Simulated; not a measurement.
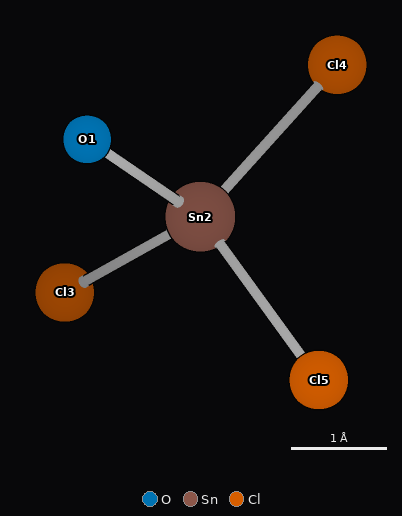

Fig. 1: The structure as given in the input (ball-and-stick view, seen at a tilt; atoms are numbered from 1 in the order of the input). Sticks mark near contacts.

# SnCl3O: single-point calculation

SnCl3O, multiplicity 2, computed with PBE0/def2-SVP, UKS, dispersion D4, core potentials def2-SVP.

The geometry was optimised with PBE0/def2-SVP.

### Input file
```yaml
crystal:
  periodic: [false, false, false]
  atoms:
    - {symbol: O, position_ang: [-0.694380, 0.491385, 1.402942]}
    - {symbol: Sn, position_ang: [0.258491, -0.205801, -0.212127]}
    - {symbol: Cl, position_ang: [1.955706, -1.547939, 0.612288]}
    - {symbol: Cl, position_ang: [-1.197598, -1.426940, -1.537204]}
    - {symbol: Cl, position_ang: [1.116181, 1.550695, -1.455599]}
basis:
  gaussian: {orbitals: def2-SVP}
hamiltonian: {xc: pbe0, dispersion: d4}
magnetization: {spin_polarized: true, initial_magnetization: 1}
```

Hardware: 1 thread of Arm Neoverse N1, 24 GiB of memory available, shared host.

Run as:
```bash
dft run in.yaml --threads 1 --pin off --max-ram 3480MiB --events-out events.jsonl --progress --plain --runs-dir runs
```

### The program's output
```
Functional definition: PBE0
  name "PBE0"
  parameter a = 0.25
  parameter kappa = 0.804
  parameter beta = 0.06672455060314922
  exchange = (1 - a)*pbe_x(kappa = kappa, mu = beta*pi^2/3) + a*exact_x
  correlation = pbe_c(beta = beta)
942 factors; integrals over basis functions are off by at most 2.5e-4 eV
mean field evaluation 1: about -45404.5560 eV, gradient 4.9e1 eV
mean field evaluation 2: about -45205.2640 eV, gradient 1.4e2 eV
mean field evaluation 4: about -45419.5056 eV, gradient 8.2e0 eV
mean field evaluation 8: about -45419.9762 eV, gradient 5.4e-1 eV
mean field evaluation 16: about -45419.9780 eV, gradient 1.7e-2 eV
mean field evaluation 32: about -45419.9119 eV, gradient 3.8e0 eV
mean field -45419.98031918 eV, -1669.1534899616 hartree, gradient 9.7e-6 eV, S^2 0.754935; 2 other end points of the search recorded, 0 dependent functions left out
reference -45419.98034506 eV, -1669.1534909126 hartree; 41, 40 occupied and 53, 54 virtual orbitals, 942 factors
Total energy: -45420.16306476 eV, -1669.1602057376 hartree
```

### Summary

- outcome: converged
- total energy: −1669.160206 hartree
- SCF energy: −1669.153491 hartree
- dispersion energy: −0.006715 hartree
- basis functions: 94
- ⟨S²⟩: 0.755
- SCF solution under orbital rotations: stable
- wall time: 43 s
- peak memory: 0.38 GiB
